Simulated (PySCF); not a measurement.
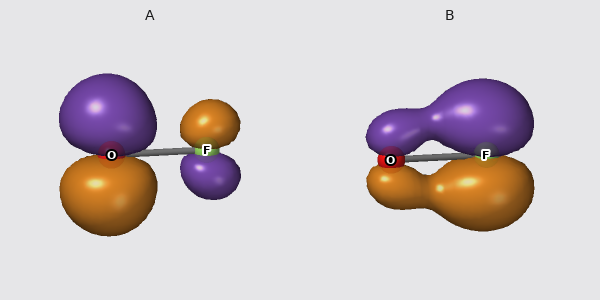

*OF (charge −1). Two frontier orbitals, each drawn at the value that holds 80 % of its norm (orange and purple are the two phases), in no order; of a degenerate pair one member is drawn.*

The calculation used PBE0/aug-pcseg-1, non-relativistic, at a bond length of 1.503 Å in PySCF.

**Label each orbital by symmetry, say whether it is occupied, and order them by energy.**

Orbital B: π, occupied, −4.57 eV; mainly on F (90 %).
Orbital A: π, occupied, 0.29 eV; mainly on O (90 %).
